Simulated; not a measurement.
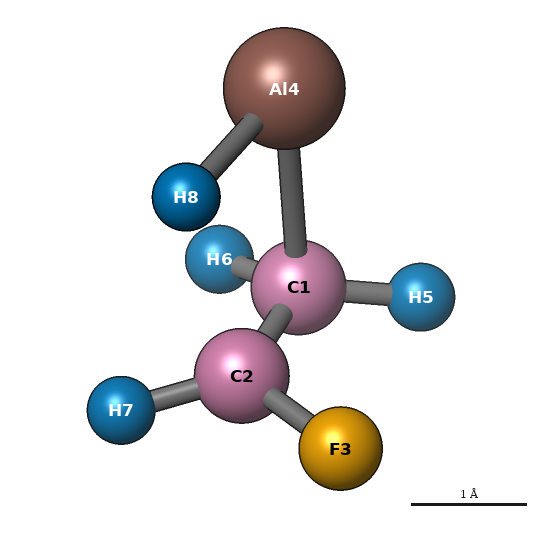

Computed geometry: PBE-D4/def2-SVP optimisation. No frequency run is at hand to confirm it as a minimum.

Give the bond lengths.

```
  bond  length (Å)
 C1–C2       1.394
C1–Al4       2.214
 C1–H5       1.102
 C1–H6       1.102
 C2–F3       1.343
 C2–H7       1.100
Al4–H8       1.672
```

Timing: the run behind this (8 atoms in its input) took 46 s (wall time) on 2 threads of Arm Neoverse V1. The host was shared, and the program was a development build.
